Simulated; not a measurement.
# Photoemission of NH bridging a bond of graphene in every 18 sites, part 3 of 3

Aim: core-level components, unfolded bands and work function of NH bridging a bond of graphene in every 18 sites.

DFT, PBE, plane-wave PAW, default files, scalar-relativistic.

So far, work function, upper face (eV): step 2 (bands, DOS and potential) 4.32.

In doubt: the core-hole state may not be the lowest, which bears on core levels.

### 3. Core holes (continued)

Levels are total-energy differences with one electron taken from the core. The electron stays in the lowest empty state, so these are excitation energies, not binding energies. The hole's nearest image is 7.4 Å away.

| atom | region | shell | level (eV) | shift (eV) | potential at nucleus, shift (V) | j lines (eV) | doubts |
| --- | --- | --- | --- | --- | --- | --- | --- |
| N2 | 1.0 Å from H1 | 1s | 397.93 | - | +0.00 | - | seeded moment not kept, stability check not made |
| C3 | 4.1 Å from H1 | 1s | 283.75 | -1.37 | -1.23 | - | seeded moment not kept, stability check not made |
| C8 | 3.3 Å from H1 | 1s | 283.39 | -1.73 | -1.27 | - | stability check not made |
| C16 | 3.3 Å from H1 | 1s | 283.39 | -1.73 | -1.27 | - | stability check not made |
| C17 | 2.0 Å from H1 | 1s | 285.12 | +0.00 | +0.00 | - | seeded moment not kept, stability check not made |

Shifts count from the last listed atom of each element. With the electron kept in the cell, its attraction to the hole differs by site and enters these shifts. A higher potential at the nucleus binds core electrons more tightly, so that column is a rough initial-state shift.

The intensity has structure finer than the step of the table below, so its rows give means over 0.25 eV, whole bins alone (the curve runs from 282 to 287 eV). Peaks (eV: height): 283.396: 100, 285.119: 49.5.

The C 1s lines of the listed atoms alone (other atoms of the cell aren't counted), as Gaussians 0.3 eV wide, no depth weighting. Intensity against C 1s level; means over each step:

| C 1s level (eV) | intensity (%) |
| --- | --- |
| 282.75 | 0.00356 |
| 283.00 | 2.41 |
| 283.25 | 54.9 |
| 283.50 | 75.4 |
| 283.75 | 46.7 |
| 284.00 | 10.3 |
| 284.25 | 0.106 |
| 284.50 | 0.00292 |
| 284.75 | 1.61 |
| 285.00 | 30.1 |
| 285.25 | 30.0 |
| 285.50 | 1.59 |
| 285.75 | 0.00296 |

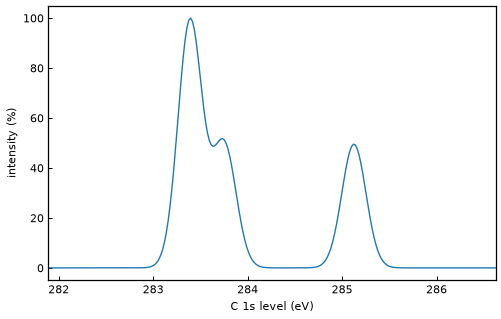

Intensity against C 1s level.

The starting moments have collapsed: the run ends non-magnetic.

### 4. Other settings

This step: DFT, PBE, plane-wave PAW, default files, scalar-relativistic; changed: total_charge = -1, basis.ecutwfc = "58.8 Ry".

Other settings are tried.

Contents of input.yaml:

```yaml
crystal:
  lattice:
    - [7.401, 0.0, 0.0]
    - [-3.7005, 6.4094540134, 0.0]
    - [0.0, 0.0, 16.3694551925]
  atoms:
    - { symbol: H, position: [0.3325389563, 0.9490243852, 0.5515305677], spin: 0.3 }
    - { symbol: "N", position: [0.3325189151, 0.8210741235, 0.5271208387], spin: 0.3 }
    - { symbol: C, position: [0.8879759586, 0.438120351, 0.4237157303] }
    - { symbol: C, position: [0.1076690215, 0.8856305137, 0.4302319451], spin: 0.3 }
    - { symbol: C, position: [0.5561712266, 0.4397720158, 0.4251922131] }
    - { symbol: C, position: [0.557348426, 0.1104667635, 0.4302160268], spin: 0.3 }
    - { symbol: C, position: [0.4454059754, 0.5518042509, 0.42859246], spin: 0.3 }
    - { symbol: C, position: [0.1070341892, 0.5443606104, 0.4303264982], spin: 0.3 }
    - { symbol: C, position: [0.2196124913, 0.4389111382, 0.4285936669] }
    - { symbol: C, position: [0.2197405131, 0.1041290272, 0.4282669381] }
    - { symbol: C, position: [0.1088455645, 0.2161139373, 0.4251951531] }
    - { symbol: C, position: [0.2132043446, 0.7679952548, 0.4491298884], spin: 0.3 }
    - { symbol: C, position: [0.7765397553, 0.5498523867, 0.424396654] }
    - { symbol: C, position: [0.7769701199, 0.2171882538, 0.4237721479], spin: 0.3 }
    - { symbol: C, position: [0.8880569059, 0.7727304201, 0.4237781602] }
    - { symbol: C, position: [0.5579836071, 0.769834636, 0.4302987172], spin: 0.3 }
    - { symbol: C, position: [0.4518231389, 0.8872980966, 0.4491084031], spin: 0.3 }
    - { symbol: C, position: [0.4452727952, 0.2168943067, 0.4282684848], spin: 0.3 }
    - { symbol: C, position: [0.7770487462, 0.8826602249, 0.423701177], spin: 0.3 }
    - { symbol: C, position: [0.8884802866, 0.1058276127, 0.4243890843] }
magnetization:
  spin_polarized: true
kpoints:
  mp_grid: { grid: [6, 6, 1] }
scf:
  occupations: { method: fermi_dirac, width: 0.03 }
  n_extra_bands: 16
hamiltonian:
  xc: pbe
  pseudopotentials: { kind: paw }
output:
  forces: true
  write_potential: true
  volumetric_format: []
  dos:
    projected:
      site_lists:
        centre: [16, 0, 1, 15, 5, 11]
        next_shell: [6, 7, 13, 17, 18, 3, 9, 8, 19]
        far: [4, 14, 10, 12, 2]
    de: 0.05
    e_range: [-30, 12]
    method: { smearing: { sigma: 0.15, scheme: gaussian } }
efield:
  axis: 3
  dipole_correction: true
total_charge: -1
basis:
  ecutwfc: "58.8 Ry"
```

Launch:

```
$ dft run input.yaml --threads 8 --pin off --max-ram 12288MiB --backend cpu --events-out ev --progress --plain --runs-dir out
```

Numbers of over 12 decimals in the logs are rounded to 6 here.

Output:

```text
Error: efield: with total_charge ≠ 0 without external_charges — the saw-weighted dipole of a charged cell depends on the ramp position (the isolated-slab reference a dipole correction restores does not exist for a charged slab), so the field energy is ill-defined under the jellium convention; neutralise the cell or drop the efield: block, which crystal.periodic lets a charged slab do
```

It took 0.03 s on 8 threads of Arm Neoverse N1, shared host; peak memory 0.032 GiB.

The input was rejected at the start.

The program's message: “Error: efield: with total_charge ≠ 0 without external_charges — the saw-weighted dipole of a charged cell depends on the ramp position (the isolated-slab reference a dipole correction restores does no …”

### 5. Outcome

- work function: 4.32 eV (other face 4.25 eV)
- C core shifts among the listed atoms, from the last listed one: -1.73 to +0.00 eV

What this shows: The Fermi level of NH bridging a bond of graphene in every 18 sites lies 4.32 eV (other face 4.25 eV) below the vacuum. Core shifts: C -1.73 to +0.00 eV. Among the sites run, the most bound C 1s level is that of C17 (2.0 Å from H1), bonded to 3 C and 1 N; the least bound, 1.73 eV shallower, that of C8 (3.3 Å from H1), tied with C16, bonded to 3 C. These are excitation energies with the electron kept in the cell, so its attraction to the hole, which differs by site, enters the order. At 21.2 eV the valence spectrum has its highest listed peaks within 10.2 eV at 1.1 eV (C 2p), 2.7 eV (C 2p), 6.3 eV (C 2p), 9.3 eV (C 2p) and 10.1 eV (C 2p). At 1486.7 eV the valence spectrum has its highest listed peaks within 22.4 eV at 14.9 eV (C 2s), 16.7 eV (C 2s), 17.5 eV (C 2s), 18.8 eV (C 2s) and 21.0 eV (mixed, N 2s leading). The shell named is the one with most of the intensity, cross sections included, not always the one with most states there. The k-mesh shows a small opening between filled and empty bands, but along the path they come within 0.05 eV of each other or close in steeply between the sampled points, which is below what this mesh and smearing resolve, so no gap is quoted; energies count from the top of the filled bands on the mesh, a little under the Fermi level.

[Logs are printed without paths, hosts, clocks, repeated set-up lines and the standing remarks that a program may print on its own settings, such as how far it seeks lower states.]

[Hosts, paths, dates, database ids (printed as entryN), source tags and the programs' standing remarks are cut or masked in the printed files.]

[Maps of the electrostatic potential energy from the program leave out the sawtooth potential of an applied field or a dipole correction, so their vacuum need not be flat; work functions include it.]
